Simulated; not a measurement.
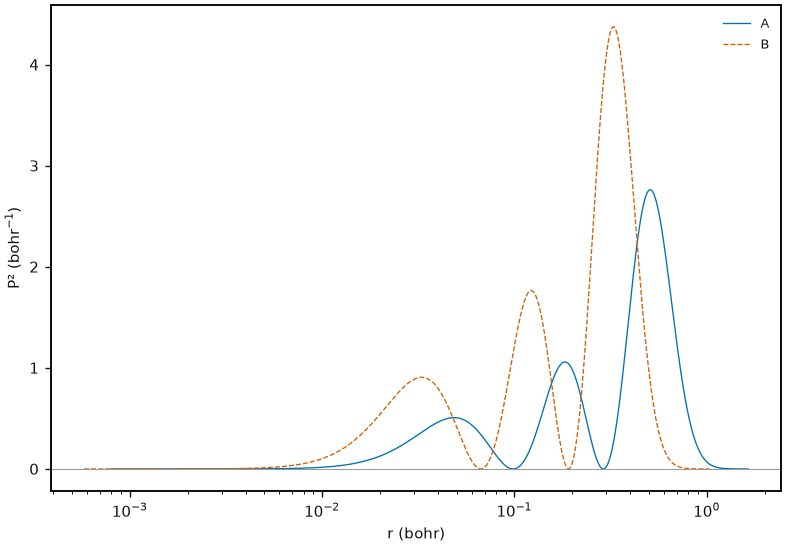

Two nuclei with the same 31 electrons, [Ar] 3d10 4s2 4p1 (open shells shared over both j by 2j + 1), were computed: Eu³²⁺; Fr⁵⁶⁺. All numbers are computed, not measured: Dirac Kohn-Sham, BLYP, spin-unpolarised, spherical densities, finite nucleus (the in-house radial solver).

The plot shows P² of the 4p3/2 orbital in both runs (large components where relativistic).

Which curve belongs to which run?

Answer. A is Eu³²⁺ (⟨r⟩ = 0.517 bohr, eigenvalue −1235 eV); B is Fr⁵⁶⁺ (⟨r⟩ = 0.328 bohr, eigenvalue −3370 eV). The larger nuclear charge pulls the orbital in.

Timing: two timed runs behind this took 0.09 s of wall time each, on one thread of Arm Neoverse V2. The hosts were shared with other jobs, which can slow a run.
